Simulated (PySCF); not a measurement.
C₄H₇ClOSi

```xyz
14

C    -1.0222   -1.6818    0.1511
C     0.3118   -1.0457    0.0526
C     0.5452    0.2694   -0.0322
Si   -0.7933    1.6243   -0.0816
C     1.8845    0.7909   -0.1922
O     2.1993    1.8344   -0.6712
Cl    3.1856   -0.2603    0.4512
H    -1.8206   -0.9486    0.2112
H    -1.1872   -2.3199   -0.7174
H    -1.0534   -2.3251    1.0305
H     1.1463   -1.7386    0.0232
H    -0.1752    2.9403   -0.0486
H    -1.6399    1.4342    1.1019
H    -1.5815    1.4260   -1.3008
```

Geometry: GFN2-xTB.

Theory: PBE0/pcSseg-1, SCF density, gas phase, non-relativistic in PySCF.

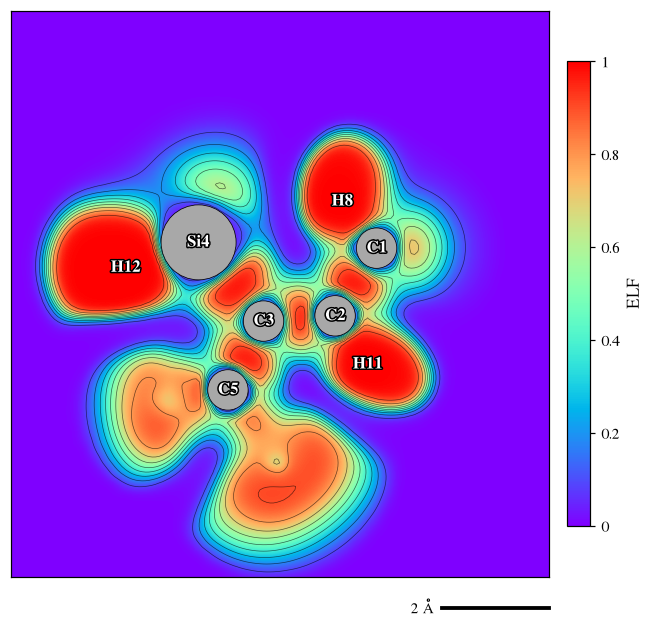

Figure 1. Electron localisation function on the plane of atoms C3, C2 and H11. Grey discs cover the atomic cores.

What do the fields say about this system?

The section cuts through C, Si and H sites.
C–C (1.34 Å): the ELF peaks at about 0.95 between the atoms (a short, multiple covalent bond).
C–Si (1.91 Å): the ELF peaks at about 0.95 between the atoms, as expected for a shared electron pair.
C–H (1.09 Å): the ELF climbs to about 1 towards the hydrogen, as it does in any bond to H; an ordinary covalent bond to hydrogen.
C–C (1.45 Å): the ELF peaks at about 0.95 between the atoms: localised, covalent bonding.
Si–H (1.45 Å): the ELF climbs to about 1 towards the hydrogen.
The ELF also peaks beside Cl7 and O6, away from the bonds: lone-pair regions.

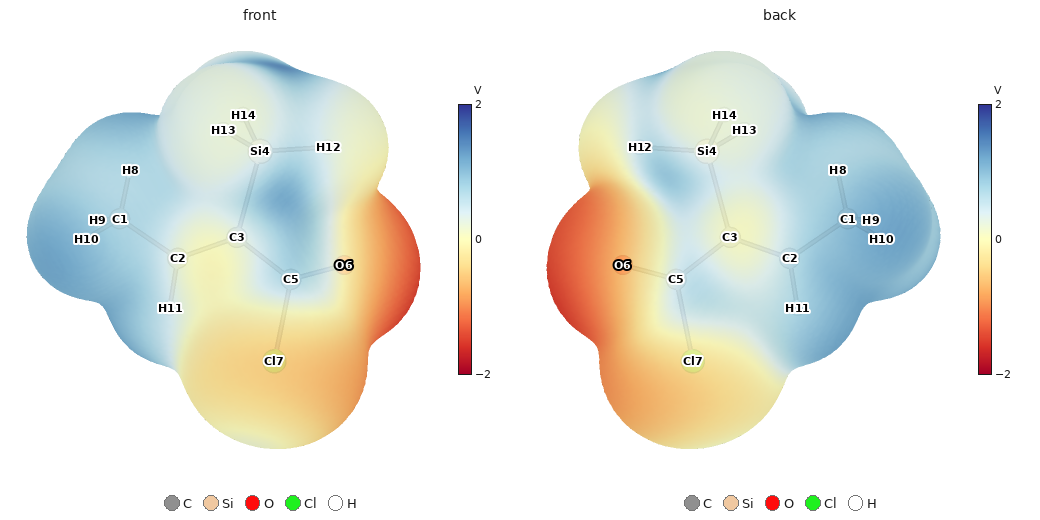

Figure 2. The molecular electrostatic potential painted on the density surface at 0.002 e/bohr³, seen from the front and from behind; the colour scale runs from red (negative) to blue (positive).

Describe the electrostatic potential map.

The most negative region (about −1.5 V) lies over O6, the most positive (about +1.3 V) over Si4, H9 and H10. O6 is a likely acceptor of a hydrogen bond.

How polar is the molecule by this calculation?

Its dipole moment is 4.20 D.

Cost: the PBE0/pcSseg-1 NMR shielding run behind this (14 atoms in its input) took 30 s of wall time on one thread of Arm Neoverse V1, with a peak memory of 0.73 GiB. The host was shared with other jobs.
